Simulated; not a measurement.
**WSi2As4 monolayer in a perpendicular field**

Wanted: the out-of-plane response of the WSi2As4 monolayer. A positive field points along +c.

Calculated with an electronic-structure code; plane-wave DFT, PBE-D3(BJ), built-in PAW (set soft_1); PAW set soft_1.

### 1. Starting point

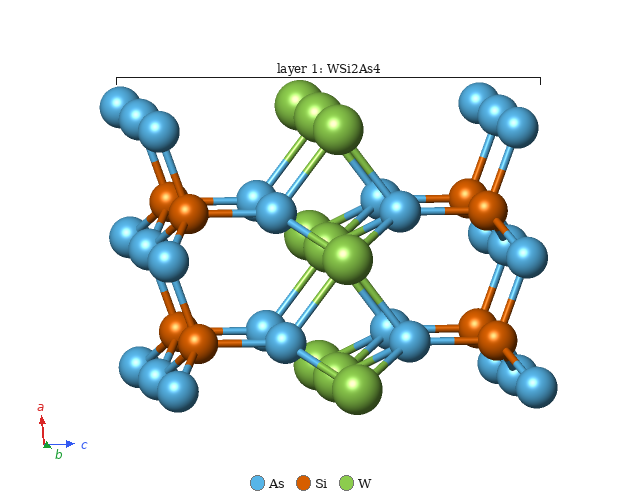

The cell as given, from the side, with the c axis across the page (arsenic blue, silicon orange, tungsten green). 2×2×1 cells are drawn. Bonds to atoms that aren't drawn are left out. Some periodic images of atoms are drawn too.

The cell holds 7 atoms: 4 As, 2 Si and 1 W. Its edges and angles: a = 3.630 Å, b = 3.630 Å, c = 49.355 Å, α = 90.0°, β = 90.0°, γ = 120.0°. Vacuum lies along c.

Coordinates:

```cif
data_structure
_symmetry_space_group_name_H-M 'P 1'
_symmetry_Int_Tables_number 1
_cell_length_a 3.6300
_cell_length_b 3.6300
_cell_length_c 49.3551
_cell_angle_alpha 90.000
_cell_angle_beta 90.000
_cell_angle_gamma 120.000
_cell_volume 563.22
loop_
_atom_site_label
_atom_site_type_symbol
_atom_site_fract_x
_atom_site_fract_y
_atom_site_fract_z
_atom_site_occupancy
As1 As 0.00000 0.00000 0.40725 1
Si2 Si 0.33333 0.66667 0.42269 1
As3 As 0.33333 0.66667 0.46787 1
W4 W 0.00000 0.00000 0.50000 1
As5 As 0.33333 0.66667 0.53213 1
Si6 Si 0.33333 0.66667 0.57731 1
As7 As 0.00000 0.00000 0.59275 1
```

### 2. Relaxation

The starting cell is a guess, so the in-plane lattice and the atoms are relaxed first, with the slab cut off from its images along the normal.

input.yaml reads:

```yaml
crystal:
  lattice:
    - [3.63, 0.0, 0.0]
    - [-1.815, 3.1436722157, 0.0]
    - [0.0, 0.0, 49.355114908]
  atoms:
    - { symbol: As, position: [0.0, 0.0, 0.4072526229] }
    - { symbol: Si, position: [0.3333333333, 0.6666666667, 0.4226911672] }
    - { symbol: As, position: [0.3333333333, 0.6666666667, 0.4678739209] }
    - { symbol: W, position: [0.0, 0.0, 0.5] }
    - { symbol: As, position: [0.3333333333, 0.6666666667, 0.5321260791] }
    - { symbol: Si, position: [0.3333333333, 0.6666666667, 0.5773088328] }
    - { symbol: As, position: [0.0, 0.0, 0.5927473771] }
  periodic: [true, true, false]
kpoints:
  mp_grid: { grid: [12, 12, 1] }
hamiltonian:
  xc: pbe
  dispersion: d3bj
  pseudopotentials: { kind: paw, paw: { folder: soft_1 } }
scf:
  occupations: { method: fermi_dirac, width: 0.05 }
  convergence: { dr2_threshold: 1.0e-09 }
relax:
  f_tol: 0.004
  max_steps: 90
  cell: {}
output:
  write_potential: true
  write_density: true
  volumetric_format: npy
```

Started as:

```console
> dft run input.yaml --threads 4 --pin off --max-ram 6144MiB --backend cpu --events-out ev --progress --plain --runs-dir out
```

Numbers of over 12 decimals in the logs are rounded to 6 here.

The program printed:

```text
Warning: relax.cell: scf.convergence.dr2_threshold = 1e-9 eV is looser than the 1.90778098944e-10 eV advised for a relaxation that steers and ends on the stress (1e-10 eV for each atom of the cell: 7, times the square of relax.cell.stress_2d_tol = 0.05 N/m over 19.2 Å (the atoms' height at the walk's start and 5 Å past either face), 2.610e-2 GPa, over a crystal's default 0.05). What an SCF threshold leaves in a stress goes as its square root, and in the free energy as the threshold itself, and one threshold admits the most on a small cell: [figures from the program's tests cut] Set scf.convergence.dr2_threshold to 1.90778098944e-10 eV or tighter. [rest of the remark cut]
Engine: dft, aarch64-unknown-linux-gnu
Pseudopotentials: kind: paw
Pseudopotential: As, paw, valence charge 15, recommended cutoff 420 eV (normal), soft_1/As.paw
Pseudopotential: Si, paw, valence charge 4, recommended cutoff 420 eV (normal), soft_1/Si.paw
Pseudopotential: W, paw, valence charge 14, recommended cutoff 420 eV (normal), soft_1/W.paw
Functional definition: PBE
  parameter kappa = 0.804
  parameter beta = 0.066725
  exchange = pbe_x(kappa = kappa, mu = beta*pi^2/3)
  correlation = pbe_c(beta = beta)
Crystal: 7 atoms, lattice volume = 563.217 Å³
Basis set: ecut = 420 eV, 10869 PW (Γ), exchange–correlation on 50×50×720 points (8 copies of the dense FFT grid, shifted against one another)
Bands: 50, of which v1, the nominal top of the filled ones, is band 41 counted from 1 (40 counted from 0)
Symmetry: 12 space group operations
Space group: P-6m2 (ITA 187), of the structure as read, at distance tolerance 8.3e-5 Å
k-points: 19 of 144 (time reversal used)
Non-local potential: As, projectors of the file, l = 0: 2, l = 1: 2, l = 2: 3, l = 3: 1
Non-local potential: Si, projectors of the file, l = 0: 2, l = 1: 2, l = 2: 1
Non-local potential: W, projectors of the file, l = 0: 3, l = 1: 2, l = 2: 2, l = 3: 1
PAW form: soft (Blöchl's): semilocal exchange-correlation on the pseudo side does not see the compensation charge
PAW one-centre angular grid: As, 590 points (default); XC on 64 Gauss nodes
PAW one-centre angular grid: Si, 110 points (default); XC on 64 Gauss nodes
PAW one-centre angular grid: W, 590 points (default); XC on 64 Gauss nodes
Initial density: superposition of atomic densities (neutral atoms: chi_scale 0, normalization atom)
Initial wavefunctions: pseudopotential atomic-orbital guess
Functional: x = pbe(κ = 0.804, μ = 0.219515), c = pbe(β = 0.066725)
SCF iter   1: F=—  HF=-31084.124316 eV  |F-HF|=—  |Δ(HF+E_count)|=         —  Δρ=2.09e-2  dr2=3.64e0  ethr=3.10e-3  ⟨swp⟩=15.2  Hψ=5780  notcnv=0  defer=1
preconditioner: auto → Resta (q_TF=auto, 1.979 Å⁻¹)  ε∞=2.1  [insulator: Δε(μ)=0.693 eV  Ē_g=8.632 eV  σ=0.050 eV  W_gap=1.00  n_scr=30 (ndim 8)  ℏωp=9.1 eV  f_vac=0.731  D(μ)=0.00/eV (n_scr^D=0)  ε∞_Penn≈2.1  vacuum switching on, ρ_ref=5.4e-3 e/Å³]
SCF iter   2: F=—  HF=-31083.727194 eV  |F-HF|=—  |Δ(HF+E_count)|=   3.97e-1  Δρ=1.32e-2  dr2=4.71e0  ethr=3.10e-3  ⟨swp⟩=4.6  Hψ=1821  notcnv=0  defer=39
preconditioner: auto → LDOS  [metal: Δε(μ)=0.096 eV  Ē_g=8.530 eV  σ=0.050 eV  W_gap=0.39  n_scr=30 (ndim 8)  ℏωp=9.1 eV  f_vac=0.732  D(μ)=1.71/eV (n_scr^D=10)  β→1.0]
SCF iter   3: F=—  HF=-31083.406085 eV  |F-HF|=—  |Δ(HF+E_count)|=   3.21e-1  Δρ=4.27e-3  dr2=3.75e-1  ethr=3.10e-3  ⟨swp⟩=3.8  Hψ=1607  notcnv=0  defer=42
SCF iter   4: F=—  HF=-31083.389799 eV  |F-HF|=—  |Δ(HF+E_count)|=   1.63e-2  Δρ=2.33e-3  dr2=6.58e-2  ethr=4.57e-4  ⟨swp⟩=4.0  Hψ=1971  notcnv=0  defer=42
SCF iter   5: F=—  HF=-31083.372012 eV  |F-HF|=—  |Δ(HF+E_count)|=   1.78e-2  Δρ=4.24e-4  dr2=3.06e-3  ethr=8.03e-5  ⟨swp⟩=3.1  Hψ=1918  notcnv=0  defer=41
SCF iter   6: F=—  HF=-31083.372359 eV  |F-HF|=—  |Δ(HF+E_count)|=   3.47e-4  Δρ=2.51e-4  dr2=1.19e-3  ethr=3.73e-6  ⟨swp⟩=3.4  Hψ=2134  notcnv=0  defer=41
SCF iter   7: F=—  HF=-31083.372267 eV  |F-HF|=—  |Δ(HF+E_count)|=   9.18e-5  Δρ=9.21e-5  dr2=1.35e-4  ethr=1.45e-6  ⟨swp⟩=2.8  Hψ=1414  notcnv=0  defer=41
SCF iter   8: F=—  HF=-31083.372280 eV  |F-HF|=—  |Δ(HF+E_count)|=   1.27e-5  Δρ=2.72e-5  dr2=3.51e-6  ethr=1.64e-7  ⟨swp⟩=3.2  Hψ=1586  notcnv=0  defer=41
SCF iter   9: F=—  HF=-31083.372298 eV  |F-HF|=—  |Δ(HF+E_count)|=   1.79e-5  Δρ=1.02e-5  dr2=6.37e-7  ethr=4.28e-9  ⟨swp⟩=3.7  Hψ=2064  notcnv=0  defer=41
SCF iter  10: F=—  HF=-31083.372299 eV  |F-HF|=—  |Δ(HF+E_count)|=   9.41e-7  Δρ=2.66e-6  dr2=5.06e-8  ethr=7.77e-10  ⟨swp⟩=3.1  Hψ=1618  notcnv=0  defer=41
SCF iter  11: F=—  HF=-31083.372299 eV  |F-HF|=—  |Δ(HF+E_count)|=   1.87e-7  Δρ=4.72e-7  dr2=1.27e-9  ethr=6.17e-11  ⟨swp⟩=3.2  Hψ=1756  notcnv=0  defer=41
SCF iter  12: F=-31083.372299 eV  HF=-31083.372299 eV  |F-HF|=3.09e-10  |Δ(HF+E_count)|=   1.37e-8  Δρ=8.22e-8  dr2=1.25e-10  ethr=1.22e-12  ⟨swp⟩=12.7  Hψ=7102  notcnv=0
SCF 1 converged in 12 iterations: F = -31083.372299 eV  dr2 = 1.25e-10
  greatest PAW one-centre occupation: 0.999 electrons in one spin orbital (limit 2), on the As atom at site 4 (counted from 0), in its partial waves of l = 2
relax step   1: F+E_penalty+E_count = -31083.37229918 eV  Δ(F+E_penalty+E_count) = +0.000e0 eV  max|allowed force component| = 3.107e0 eV/Å  Δτ_max = 0.0000 Å  P = +1.915 N/m  Ω = 563.217 Å³  fix = [c, alpha, beta]  reactions: c +0.000 N/m  (12 SCF iters, accepted)
Crystal: 7 atoms, lattice volume = 550.143 Å³
Basis set: ecut = 420 eV, 10539 PW (Γ), exchange–correlation on 50×50×720 points (8 copies of the dense FFT grid, shifted against one another)
Initial density: handed on by an earlier stage of this run
Initial wavefunctions: those handed on with the density
iter 1 solved again at ethr=6.46e-4 eV; its pass at ethr=3.10e-3 eV (dr2=5.30e-1 eV) is discarded
SCF iter   1: F=—  HF=-31084.772880 eV  |F-HF|=—  |Δ(HF+E_count)|=         —  Δρ=8.04e-3  dr2=5.28e-1  ethr=6.46e-4  ⟨swp⟩=2.5  Hψ=7021  notcnv=0
preconditioner: auto → Resta (q_TF=auto, 1.987 Å⁻¹)  ε∞=2.2  [insulator: Δε(μ)=0.367 eV  Ē_g=8.494 eV  σ=0.050 eV  W_gap=0.94  n_scr=30 (ndim 8)  ℏωp=9.2 eV  f_vac=0.729  D(μ)=0.05/eV (n_scr^D=0)  ε∞_Penn≈2.2  vacuum switching on, ρ_ref=5.2e-3 e/Å³]
SCF iter   2: F=—  HF=-31084.679118 eV  |F-HF|=—  |Δ(HF+E_count)|=   9.38e-2  Δρ=4.15e-3  dr2=1.67e-1  ethr=6.43e-4  ⟨swp⟩=4.3  Hψ=1784  notcnv=0
SCF iter   3: F=—  HF=-31084.658649 eV  |F-HF|=—  |Δ(HF+E_count)|=   2.05e-2  Δρ=2.69e-3  dr2=7.93e-2  ethr=2.03e-4  ⟨swp⟩=4.6  Hψ=1912  notcnv=0  defer=37
SCF iter   4: F=—  HF=-31084.654284 eV  |F-HF|=—  |Δ(HF+E_count)|=   4.37e-3  Δρ=1.08e-3  dr2=4.84e-2  ethr=9.68e-5  ⟨swp⟩=4.3  Hψ=1608  notcnv=0  defer=48
[...]
SCF 3 converged in 12 iterations: F = -31084.902478 eV  dr2 = 3.72e-11
  greatest PAW one-centre occupation: 0.999 electrons in one spin orbital (limit 2), on the As atom at site 2 (counted from 0), in its partial waves of l = 2
relax step   3: F+E_penalty+E_count = -31084.90247785 eV  Δ(F+E_penalty+E_count) = -2.538e-1 eV  max|allowed force component| = 1.446e-1 eV/Å  Δτ_max = 0.1960 Å  P = +0.249 N/m  Ω = 541.576 Å³  energy of the carried Pulay correction = +9.475e-4 eV  fix = [c, alpha, beta]  reactions: c +0.000 N/m  (12 SCF iters, accepted)
[...]
relax step   4: F+E_penalty+E_count = -31084.90465207 eV  Δ(F+E_penalty+E_count) = -2.174e-3 eV  max|allowed force component| = 3.765e-2 eV/Å  Δτ_max = 0.0115 Å  P = +0.068 N/m  Ω = 542.523 Å³  energy of the carried Pulay correction = +9.053e-4 eV  fix = [c, alpha, beta]  reactions: c +0.000 N/m  (9 SCF iters, accepted)
[...]
relax step   5: F+E_penalty+E_count = -31084.90479792 eV  Δ(F+E_penalty+E_count) = -1.458e-4 eV  max|allowed force component| = 4.081e-3 eV/Å  Δτ_max = 0.0044 Å  P = +0.018 N/m  Ω = 542.699 Å³  energy of the carried Pulay correction = +8.974e-4 eV  fix = [c, alpha, beta]  reactions: c +0.000 N/m  (8 SCF iters, accepted)
[...]
relax step   6: F+E_penalty+E_count = -31084.90479572 eV  Δ(F+E_penalty+E_count) = +2.197e-6 eV  max|allowed force component| = 1.177e-3 eV/Å  Δτ_max = 0.0006 Å  P = -0.002 N/m  Ω = 542.817 Å³  energy of the carried Pulay correction = +8.922e-4 eV  fix = [c, alpha, beta]  reactions: c -0.000 N/m  (6 SCF iters, accepted)
Basis set: ecut = 420 eV, 10467 PW (Γ), exchange–correlation on 48×48×720 points (8 copies of the dense FFT grid, shifted against one another)
Initial wavefunctions: pseudopotential atomic-orbital guess (no wavefunctions were taken with the density)
iter 1 solved again at ethr=2.68e-6 eV; its pass at ethr=3.10e-3 eV (dr2=2.20e-3 eV) is discarded
SCF iter   1: F=—  HF=-31084.904007 eV  |F-HF|=—  |Δ(HF+E_count)|=         —  Δρ=2.02e-5  dr2=4.67e-7  ethr=2.68e-6  ⟨swp⟩=5.5  Hψ=9230  notcnv=0
eigensolver tolerance schedule: the retry pair's looser diagonalisation over-reported the residual by 4705.90 of it (diagonalisation noise at an unbounded share of the residual, at the tolerance the schedule requests for it); recorded, not acted on — ethr = c·dr2/N_el stays at c = 1.0e-1
SCF iter   2: F=—  HF=-31084.903976 eV  |F-HF|=—  |Δ(HF+E_count)|=   3.08e-5  Δρ=1.08e-5  dr2=1.55e-7  ethr=5.70e-10  ⟨swp⟩=5.5  Hψ=3207  notcnv=0
SCF iter   3: F=—  HF=-31084.903976 eV  |F-HF|=—  |Δ(HF+E_count)|=   2.17e-7  Δρ=4.09e-6  dr2=3.38e-7  ethr=1.89e-10  ⟨swp⟩=3.1  Hψ=1544  notcnv=0
SCF iter   4: F=—  HF=-31084.903976 eV  |F-HF|=—  |Δ(HF+E_count)|=   1.16e-8  Δρ=2.18e-6  dr2=1.02e-7  ethr=1.89e-10  ⟨swp⟩=2.9  Hψ=1249  notcnv=0
SCF iter   5: F=—  HF=-31084.903976 eV  |F-HF|=—  |Δ(HF+E_count)|=   4.05e-9  Δρ=8.22e-7  dr2=5.73e-9  ethr=1.24e-10  ⟨swp⟩=2.1  Hψ=1280  notcnv=0
SCF iter   6: F=-31084.903976 eV  HF=-31084.903976 eV  |F-HF|=2.44e-10  |Δ(HF+E_count)|=  7.28e-12  Δρ=2.47e-7  dr2=2.93e-10  ethr=1.22e-12  ⟨swp⟩=15.2  Hψ=8336  notcnv=0
SCF 7 converged in 6 iterations: F = -31084.903976 eV  dr2 = 2.93e-10
relax step   7: F+E_penalty+E_count = -31084.90397640 eV  Δ(F+E_penalty+E_count) = +8.193e-4 eV  max|allowed force component| = 1.136e-3 eV/Å  Δτ_max = 0.0000 Å  P = -0.008 N/m  Ω = 542.817 Å³  fix = [c, alpha, beta]  reactions: c -0.000 N/m  stress off target by 8.45e-3 N/m on what of the cell is left free  SCF on the basis re-selected at this cell (its energy is not comparable with the rows above)  (6 SCF iters)
basis re-selected at this cell: Δ(F+E_penalty+E_count) = +8.193e-4 eV, ΔP = -0.006 N/m vs the last step (what re-selecting the basis moved, of the pressure what is left beyond the Pulay correction that the steps carried, after the strain that the cell walked since its last selection, with what the two solves' SCF thresholds leave and, on support functions, any second-order correction that the steps lacked; it is no measure of the basis error at this ecutwfc). The dense FFT grid was sized anew with the basis: this SCF ran on 24×24×360 points, the steps before it on 25×25×360, so part of this shift can come from that change (see relax.cell in the input reference). [rest of the remark cut]
WARN: The output density's exchange-correlation potential varies sharply where the density is thin. Do not read a vacuum level from v_tot or v_xc, or from such a field of the output density. On a cell that repeats whose density bears no net charge and no dipole along the vacuum's axis use v_es (v_loc + v_h of the components); under efield.dipole_correction with no amplitude use v_es + v_field, which holds any externa [...]
SCF converged after 6 iterations
Free energy (F): -31084.903976 eV
Harris-Foulkes:  -31084.903976 eV  (|F-HF|=2.44e-10)
Internal energy: -31084.903962 eV  (E = F + TS)
E sigma→0 (E₀):  -31084.903969 eV
Entropy (-TS):   -0.000015 eV (-0.002 meV/atom)
Fermi energy:    -4.405704 eV
--- Per-component energies (eV) ---
  E_band       = -2359.581092
  E_kinetic    = 895.901084
  E_local      = -476171.268270  (includes V_loc(G=0)·N_el)
  E_nonlocal   = -1551.455614
  E_hartree    = 237852.948227
  E_xc         = -663.022131
  E_vxc        = -622.997102  (∫ρ·V_xc dr)
  E_paw        = -17655.332506  (= ΣΔE_a)
  E_vpaw       = -615.652550  (= ΣTr[D̂ρ^β])
  E_aug_tail   = 0.000194  (compensation charges beyond the density's cutoff)
  E_ewald      = 226209.861593
  E_disp       = -2.536538  (pairwise vdW)
  E_smearing   = -0.000015  (= −TS)
  E_closure    = -0.000000  (closes the sum)
  Σ components = -31084.903976   (vs F -31084.903976, Δ=0.00e0)
--- Forces (eV/Å), atoms counted from 1 ---
  atom   1  As     0.00000000    -0.00000000    -0.00083142
  atom   2  Si     0.00000000    -0.00000000     0.00113596
  atom   3  As     0.00000000    -0.00000000    -0.00000386
  atom   4  W      0.00000000     0.00000000     0.00000000
  atom   5  As     0.00000000    -0.00000000     0.00000386
  atom   6  Si     0.00000000    -0.00000000    -0.00113596
  atom   7  As     0.00000000    -0.00000000     0.00083142
  max |Σ_I F_I| component: 6.82e-17 eV/Å
--- 2D stress c σ (N/m, compression-positive) ---
       -0.008454       0.000000       0.000000
        0.000000      -0.008454       0.000000
        0.000000       0.000000       0.000000
  P = ½ c Tr σ = -0.0085 N/m
--- Band table (eV; the first three rows and the last of 19) ---
  k-point 0: bands = [... 37 lower, -5.3522, -5.2794, -5.2794, -5.0558, -2.0328, -1.9959, -1.9916, -1.9916, ... 5 higher]
  k-point 1: bands = [... 37 lower, -5.6643, -5.5575, -5.4692, -5.0444, -2.3252, -2.2602, -1.7981, -1.7196, ... 5 higher]
  k-point 2: bands = [... 37 lower, -5.9966, -5.8878, -5.8844, -5.2021, -2.8285, -2.7527, -1.8507, -1.8432, ... 5 higher]
  k-point 18: bands = [... 37 lower, -7.6411, -6.6444, -5.8820, -4.7858, -3.9950, -3.6246, -3.2345, -2.5305, ... 5 higher]
  the weakly bound empty levels are not read free of the cell's end (no_gap_told)
--- Relaxed structure (6 steps of the walk, 6 accepted, 1 SCFs on fresh bases) ---
  F+E_penalty+E_count = -31084.90397640 eV   max|allowed force component| = 1.136e-3 eV/Å   (the final SCF, on the basis selected at the relaxed cell)
  cell:  # Å, volume = 542.8166 Å³
    - [3.563651, -7.366233983817616e-18, 0.0]
    - [-1.781825, 3.086212, 0.0]
    - [0.0, 0.0, 49.355114908]
  atoms:
    - { symbol: As, position: [1.0573552618554987e-17, -5.135725556199063e-17, 0.399233] }
    - { symbol: Si, position: [0.333333, 0.666667, 0.422078] }
    - { symbol: As, position: [0.333333, 0.666667, 0.469558] }
    - { symbol: W, position: [1.0573552618554987e-17, -5.135725556199063e-17, 0.500000] }
    - { symbol: As, position: [0.333333, 0.666667, 0.530442] }
    - { symbol: Si, position: [0.333333, 0.666667, 0.577922] }
    - { symbol: As, position: [1.0573552618554987e-17, -5.135725556199063e-17, 0.600767] }
```

It took 92 s on 4 threads of Arm Neoverse V2, shared host; peak memory 1.2 GiB; 5.9 min of CPU time.

Relaxation path:

| step | energy less that of the first step (eV) | largest force component (eV/Å) | volume (Å³) |
| --- | --- | --- | --- |
| 1 | 0.0000 | 3.1066 | 563.22 |
| 2 | -1.2764 | 1.5429 | 550.14 |
| 3 | -1.5302 | 0.1446 | 541.58 |
| 4 | -1.5324 | 0.0376 | 542.52 |
| 5 | -1.5325 | 0.0041 | 542.70 |
| 6 | -1.5325 | 0.0012 | 542.82 |
| 7* | -1.5317 | 0.0011 | 542.82 |

Relaxation steps marked * repeat the geometry before them on a plane-wave basis chosen anew for their cell, so energy and pressure can jump there.

The run keeps the 12 symmetry operations that it works with, so distortions that break them were not tested.

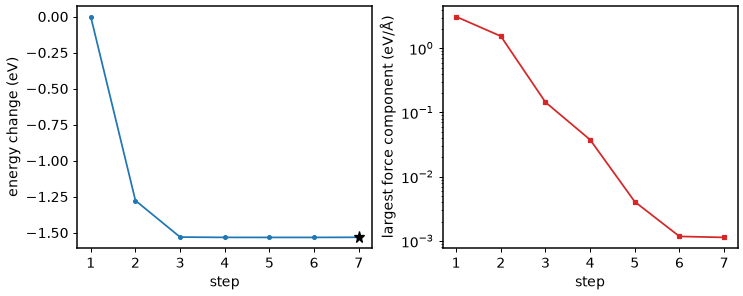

Energy and largest force along the relaxation. Stars mark steps on a basis chosen anew.

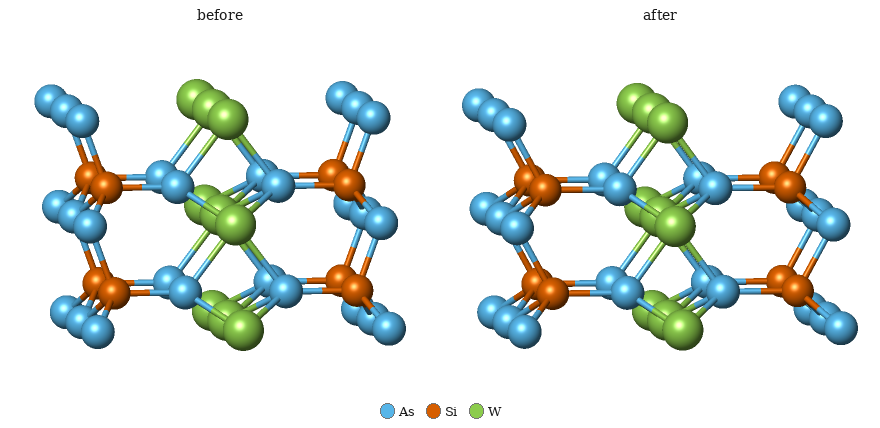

The structure before and after the relaxation, drawn at the same scale. Bonds to atoms that aren't drawn are left out.

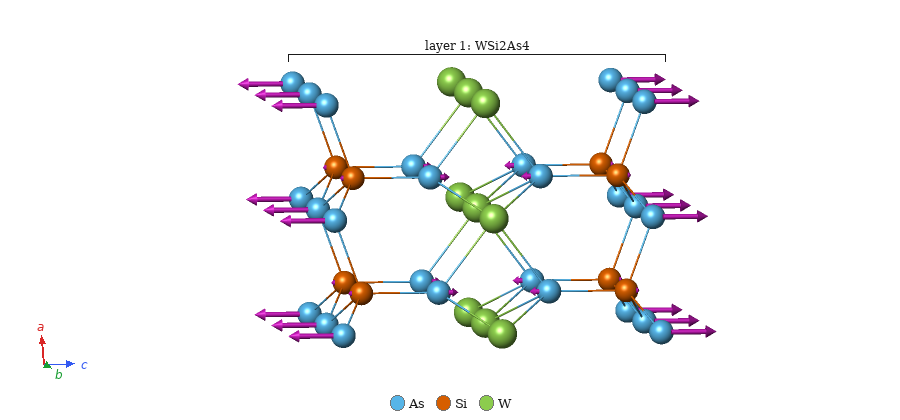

Displacements in the relaxation, exaggerated, measured against the changing cell; the longest in the cell stands for 0.40 Å. Bonds to atoms that aren't drawn are left out. 2×2×1 cells are drawn. Some periodic images of atoms are drawn too.

```
cell as run  before  after  change
      a (Å)   3.630  3.564  -1.8 %
      b (Å)   3.630  3.564  -1.8 %
```

The atoms that moved most (Å, along periodic axes as changes of fractional coordinates times the final cell, across vacuum about the mean position):

| atom | dx | dy | dz | length |
| --- | --- | --- | --- | --- |
| As1 | 0.000 | 0.000 | -0.396 | 0.396 |
| As7 | 0.000 | 0.000 | 0.396 | 0.396 |
| As5 | 0.000 | 0.000 | -0.083 | 0.083 |
| As3 | 0.000 | 0.000 | 0.083 | 0.083 |
| Si2 | 0.000 | 0.000 | -0.030 | 0.030 |
| Si6 | 0.000 | 0.000 | 0.030 | 0.030 |

The lattice constant a goes from 3.630 to 3.564 Å.

(Part 1 of 2 ends here.)

[Logs are printed without paths, hosts, clocks, repeated set-up lines and the standing remarks that a program may print on its own settings, such as how far it seeks lower states.]

[Hosts, paths, dates, database ids (printed as entryN), source tags and the programs' standing remarks are cut or masked in the printed files.]

[Maps of the electrostatic potential energy from the program leave out the sawtooth potential of an applied field or a dipole correction, so their vacuum need not be flat; planar profiles and work functions include it.]
